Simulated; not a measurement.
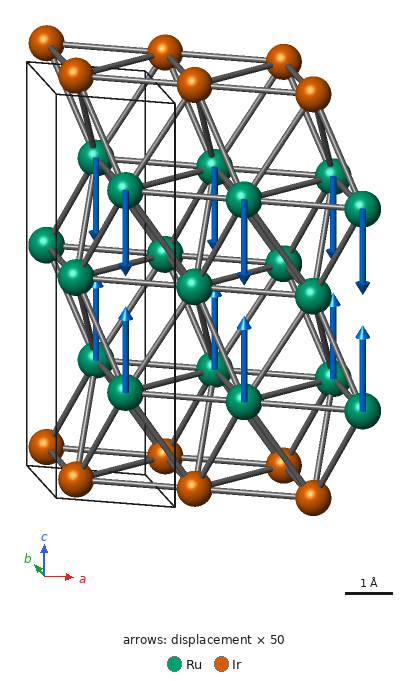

This is a relaxation of a crystal of IrRu3 (a generated structure, set up in P-6m2) (coarse preliminary run). The starting structure is drawn; blue arrows show the displacements (the part carried along by the change of the cell is left out), 50 times their true length.

The picture is a ball-and-stick view of the cell of the calculation, repeated 3 × 2 × 1 with one cell outlined, seen slightly off an axis.

All numbers below come from DFT PBE, scalar-relativistic, plane waves, PAW. (plane-wave cutoff 420 eV; k-point mesh 6 × 6 × 2; occupations gaussian; smearing width 0.1 eV; no spin polarisation; cell and atoms relaxed; force threshold 0.04 eV/Å; at most 70 steps)

Atoms of which element are displaced furthest, and by how much?

Ruthenium: up to 0.038 Å, against 0.000 Å for iridium.

Describe the change and its energy.

The largest moves relative to the cell, 0.038 Å, are those of Ru atoms. Ir stays in place. The drawn cell changes as follows: a = b 2.643 → 2.749 Å (+4.0 %), c 8.980 → 8.566 Å (−4.6 %); the volume changes by +3.2 %. Among the contacts that change: Ru–Ru 2.643 → 2.749 Å, Ir–Ir 2.643 → 2.749 Å, Ru–Ru 2.715 → 2.635 Å, Ir–Ru 2.715 → 2.696 Å. The space group stays P-6m2 (No. 187). Over 3 accepted moves (4 points after the start) the energy falls by 108 meV per atom. Largest force component: 0.64 eV/Å at the start, 0.034 eV/Å at the end. Pressure: 12.17 GPa at the start and −0.24 GPa at the end. The SCF was repeated once at an unchanged geometry on a basis and grid sized afresh for the cell, which shifted the energy by 0.1 meV per atom at most. Cost: 7 s on 1 thread of Intel(R) Xeon(R) 6975P-C (Granite Rapids), with other jobs on the host, peak memory 0.36 GiB.

Limits of the set-up: the k-point mesh is coarse for a cell with partly filled bands.
